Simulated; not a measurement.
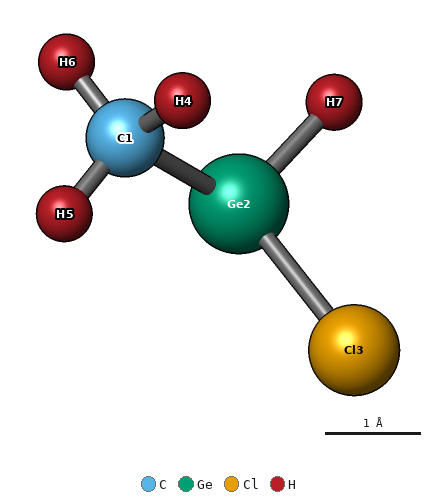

Fig. 1: The structure as given in the input (ball-and-stick view, seen at a tilt; atoms are numbered from 1 in the order of the input). Sticks mark near contacts.

# Geometry relaxation, with input and output: CH$_{4}$ClGe

CH$_{4}$ClGe, multiplicity 2, computed with HF/6-31G*, UHF.

The geometry comes from this level: PBE0-D4/def2-TZVP. Figures and captions count atoms from 1; the log counts them from 0 in places.

What the program printed:
```
The last accepted step is kept in runs//last_step.txt (removed where the run ends without a failure and the disk answers)
Functional definition: HF
  name "HF"
  exchange = exact_x
  correlation = 0
839 factors; integrals over basis functions are off by at most 4.0e-4 eV
mean field evaluation 1: about -70061.4834 eV, gradient 1.5e1 eV
mean field evaluation 2: about -70061.5124 eV, gradient 1.5e1 eV
mean field evaluation 4: about -70063.0982 eV, gradient 2.1e0 eV
mean field evaluation 8: about -70063.1519 eV, gradient 3.2e-3 eV
mean field -70063.15192056 eV, -2574.7733425707 hartree, gradient 6.9e-5 eV, S^2 0.753507; 0 other end points of the search recorded, 0 dependent functions left out
the calculation of the forces begins
reference -70063.15192056 eV, -2574.7733425707 hartree; 30, 29 occupied and 47, 48 virtual orbitals, 839 factors
relax step   1: F+E_penalty+E_count = -70063.15192056 eV  Δ(F+E_penalty+E_count) = +0.000e0 eV  max|allowed force component| = 3.192e-1 eV/Å  Δτ_max = 0.0000 Å  (42 SCF iters, accepted)
these checks for a lower state are left out or cut short: starts, cluster_reference, orbital_swaps, neighbouring_geometries, increment
839 factors; integrals over basis functions are off by at most 3.9e-4 eV
mean field evaluation 16: about -70063.1602 eV, gradient 6.4e-4 eV
mean field -70063.16021312 eV, -2574.7736473166 hartree, gradient 1.7e-5 eV, S^2 0.753495; 0 other end points of the search recorded, 0 dependent functions left out
the calculation of the forces begins
reference -70063.16021312 eV, -2574.7736473166 hartree; 30, 29 occupied and 47, 48 virtual orbitals, 839 factors
relax step   2: F+E_penalty+E_count = -70063.16021312 eV  Δ(F+E_penalty+E_count) = -8.293e-3 eV  max|allowed force component| = 8.827e-2 eV/Å  Δτ_max = 0.0311 Å  (40 SCF iters, accepted)
these checks for a lower state are left out or cut short: starts, cluster_reference, orbital_swaps, neighbouring_geometries, increment
839 factors; integrals over basis functions are off by at most 3.9e-4 eV
mean field -70063.16067759 eV, -2574.7736643855 hartree, gradient 1.5e-5 eV, S^2 0.753517; 0 other end points of the search recorded, 0 dependent functions left out
the calculation of the forces begins
reference -70063.16067759 eV, -2574.7736643855 hartree; 30, 29 occupied and 47, 48 virtual orbitals, 839 factors
relax step   3: F+E_penalty+E_count = -70063.16067759 eV  Δ(F+E_penalty+E_count) = -4.645e-4 eV  max|allowed force component| = 1.995e-2 eV/Å  Δτ_max = 0.0064 Å  (34 SCF iters, accepted)
these checks for a lower state are left out or cut short: starts, cluster_reference, orbital_swaps, neighbouring_geometries, increment
839 factors; integrals over basis functions are off by at most 3.9e-4 eV
mean field -70063.16073641 eV, -2574.7736665470 hartree, gradient 5.6e-5 eV, S^2 0.753512; 0 other end points of the search recorded, 0 dependent functions left out
the calculation of the forces begins
reference -70063.16073641 eV, -2574.7736665470 hartree; 30, 29 occupied and 47, 48 virtual orbitals, 839 factors
relax step   4: F+E_penalty+E_count = -70063.16073641 eV  Δ(F+E_penalty+E_count) = -5.882e-5 eV  max|allowed force component| = 7.343e-3 eV/Å  Δτ_max = 0.0017 Å  (29 SCF iters, accepted)
these checks for a lower state are left out or cut short: starts, cluster_reference, orbital_swaps, neighbouring_geometries, increment
839 factors; integrals over basis functions are off by at most 3.9e-4 eV
mean field evaluation 32: about -70063.1607 eV, gradient 1.7e-5 eV
mean field -70063.16073912 eV, -2574.7736666467 hartree, gradient 1.7e-5 eV, S^2 0.753512; 0 other end points of the search recorded, 0 dependent functions left out
the calculation of the forces begins
reference -70063.16073912 eV, -2574.7736666467 hartree; 30, 29 occupied and 47, 48 virtual orbitals, 839 factors
relax step   5: F+E_penalty+E_count = -70063.16073912 eV  Δ(F+E_penalty+E_count) = -2.714e-6 eV  max|allowed force component| = 1.806e-3 eV/Å  Δτ_max = 0.0005 Å  (27 SCF iters, accepted)
```

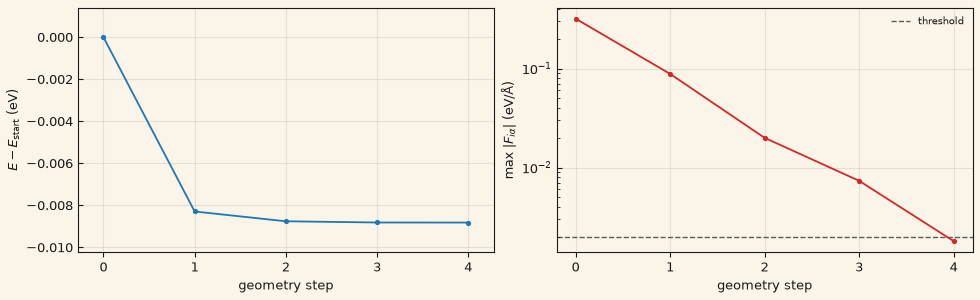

Fig. 2: Progress of the relaxation, step by step (the first geometry is step 0 here and step 1 in the log).

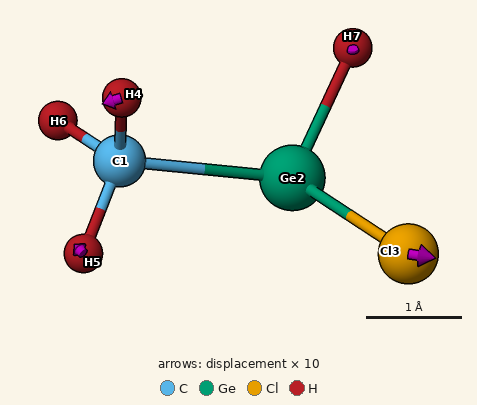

Fig. 3: The starting structure with the displacements as pink arrows, magnified 10 times (ball-and-stick view, seen at a tilt). The two geometries are laid on each other by the best rigid fit. The largest move after the best rigid fit is that of Cl3, 0.031 Å. Largest moves by element: Cl 0.031 Å, H 0.023 Å, Ge 0.005 Å, C 0.005 Å. Among the contacts that change: Ge2–Cl3 2.169 → 2.189 Å, Ge2–H7 1.553 → 1.544 Å, C1–H4 1.092 → 1.084 Å, C1–Ge2 1.957 → 1.964 Å. Over 4 geometry steps the energy falls by 0.009 eV. The largest force component goes from 0.32 to 0.0018 eV/Å. (Atoms are counted from 1 in the order of the input.)

```
839 factors; integrals over basis functions are off by at most 3.9e-4 eV
mean field -70063.16073912 eV, -2574.7736666467 hartree, gradient 1.7e-5 eV, S^2 0.753512; 1 other end points of the search recorded, 0 dependent functions left out
the calculation of the forces begins
reference -70063.16073912 eV, -2574.7736666467 hartree; 30, 29 occupied and 47, 48 virtual orbitals, 839 factors
Total energy: -70063.16073912 eV, -2574.7736666467 hartree
Atom 0 at    -0.734503     0.443035    -0.262961 Å, force    -0.001090     0.001728     0.000772 eV/Å
Atom 1 at     0.710515    -0.885020    -0.181382 Å, force     0.000460    -0.001806     0.001140 eV/Å
Atom 2 at     1.037363    -1.377194     1.926476 Å, force     0.000336     0.000370    -0.000858 eV/Å
Atom 3 at    -0.454434     1.319388     0.310863 Å, force    -0.000152    -0.000048     0.000054 eV/Å
Atom 4 at    -1.647352     0.030577     0.147132 Å, force    -0.000158    -0.000306    -0.000689 eV/Å
Atom 5 at    -0.909000     0.734584    -1.292626 Å, force     0.000371    -0.000051    -0.000182 eV/Å
Atom 6 at     2.058611    -0.333371    -0.693203 Å, force     0.000232     0.000114    -0.000238 eV/Å
Dipole moment:    -0.217814     0.247310    -0.546998 e Å
```

Trajectory as extended XYZ (Å, eV, eV/Å), 5 frames, from step=1 to step=5:
```
7
Properties=species:S:1:pos:R:3:forces:R:3 step=1 energy=-70063.15192
C    -0.7331    0.4384   -0.2619   -0.1492   0.1853   0.0007
Ge    0.7054   -0.8855   -0.1831    0.1905   0.0347  -0.3189
Cl    1.0170   -1.3617    1.9095    0.0568  -0.0957   0.3192
H    -0.4334    1.3145    0.3173   -0.1493  -0.1935  -0.1738
H    -1.6462    0.0214    0.1608    0.1849   0.1511  -0.1170
H    -0.9099    0.7294   -1.2982   -0.0080  -0.0248   0.2599
H     2.0614   -0.3245   -0.6901   -0.1257  -0.0572   0.0299
7
Properties=species:S:1:pos:R:3:forces:R:3 step=2 energy=-70063.16021
C    -0.7324    0.4411   -0.2646   -0.0684   0.0883   0.0505
Ge    0.7132   -0.8847   -0.1773   -0.0007  -0.0040  -0.0821
Cl    1.0341   -1.3799    1.9281    0.0122   0.0063   0.0271
H    -0.4537    1.3200    0.3095   -0.0084  -0.0508  -0.0324
H    -1.6463    0.0307    0.1488    0.0417   0.0043  -0.0197
H    -0.9127    0.7361   -1.2935    0.0322  -0.0357   0.0290
H     2.0590   -0.3313   -0.6967   -0.0086  -0.0084   0.0275
7
Properties=species:S:1:pos:R:3:forces:R:3 step=3 energy=-70063.16068
C    -0.7339    0.4423   -0.2625   -0.0173   0.0199  -0.0020
Ge    0.7108   -0.8860   -0.1830   -0.0020   0.0091   0.0175
Cl    1.0368   -1.3764    1.9252    0.0012  -0.0070   0.0037
H    -0.4554    1.3200    0.3105    0.0128  -0.0117  -0.0007
H    -1.6474    0.0315    0.1480    0.0043  -0.0105  -0.0022
H    -0.9091    0.7340   -1.2919   -0.0017   0.0001  -0.0081
H     2.0593   -0.3334   -0.6919    0.0027   0.0001  -0.0082
7
Properties=species:S:1:pos:R:3:forces:R:3 step=4 energy=-70063.16074
C    -0.7344    0.4428   -0.2630   -0.0057   0.0073   0.0021
Ge    0.7106   -0.8851   -0.1816    0.0015  -0.0032   0.0032
Cl    1.0371   -1.3772    1.9263    0.0001  -0.0001  -0.0012
H    -0.4543    1.3194    0.3106    0.0014  -0.0013  -0.0003
H    -1.6472    0.0308    0.1475    0.0009  -0.0021  -0.0015
H    -0.9094    0.7345   -1.2926    0.0010  -0.0012  -0.0009
H     2.0588   -0.3332   -0.6928    0.0009   0.0005  -0.0014
7
Properties=species:S:1:pos:R:3:forces:R:3 step=5 energy=-70063.16074
C    -0.7345    0.4430   -0.2630   -0.0011   0.0017   0.0008
Ge    0.7105   -0.8850   -0.1814    0.0005  -0.0018   0.0011
Cl    1.0374   -1.3772    1.9265    0.0003   0.0004  -0.0009
H    -0.4544    1.3194    0.3109   -0.0002   0.0000   0.0001
H    -1.6474    0.0306    0.1471   -0.0002  -0.0003  -0.0007
H    -0.9090    0.7346   -1.2926    0.0004  -0.0001  -0.0002
H     2.0586   -0.3334   -0.6932    0.0002   0.0001  -0.0002
```

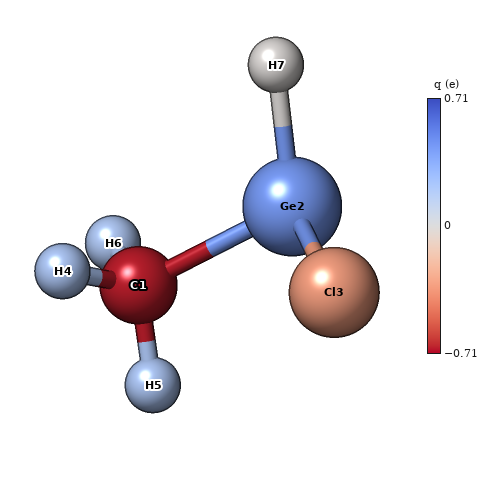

Fig. 4: Mulliken charges, as the colour of each atom (ball-and-stick view, seen at a tilt; atoms are numbered from 1 in the order of the input; Mulliken charges depend strongly on the basis). By element: C −0.68, Ge +0.43, Cl −0.33 and H −0.02 to +0.20 e.

This output came from the following input.

Input:
```yaml
crystal:
  periodic: [false, false, false]
  atoms:
    - {symbol: C, position_ang: [-0.733100, 0.438400, -0.261900]}
    - {symbol: Ge, position_ang: [0.705400, -0.885500, -0.183100]}
    - {symbol: Cl, position_ang: [1.017000, -1.361700, 1.909500]}
    - {symbol: H, position_ang: [-0.433400, 1.314500, 0.317300]}
    - {symbol: H, position_ang: [-1.646200, 0.021400, 0.160800]}
    - {symbol: H, position_ang: [-0.909900, 0.729400, -1.298200]}
    - {symbol: H, position_ang: [2.061400, -0.324500, -0.690100]}
basis:
  gaussian:
    orbitals: "6-31G*"
magnetization:
  spin_polarized: true
  initial_magnetization: 1
hamiltonian:
  xc: hf
relax:
  f_tol: 0.002
output: {orbitals: {seedname: orbitals}}
```

Launched with:
```bash
dft run in.yaml --threads 1 --pin off --max-ram 3480MiB --events-out events.jsonl --progress --plain --runs-dir runs
```

Summary:

| quantity | value |
| --- | --- |
| outcome | converged |
| total energy | −2574.773667 hartree |
| basis functions | 77 |
| largest force | 0.002 eV/Å |
| ⟨S²⟩ | 0.754 |
| SCF solution under orbital rotations | stable |
| HOMO (either spin) | −9.15 eV |
| LUMO (either spin) | 0.76 eV |
| dipole moment | 3.07 D |
| hardware | 1 thread of Intel Xeon (Granite Rapids), 16 GiB of memory available, shared host |
| wall time | 16 s |
| peak memory | 0.2 GiB |
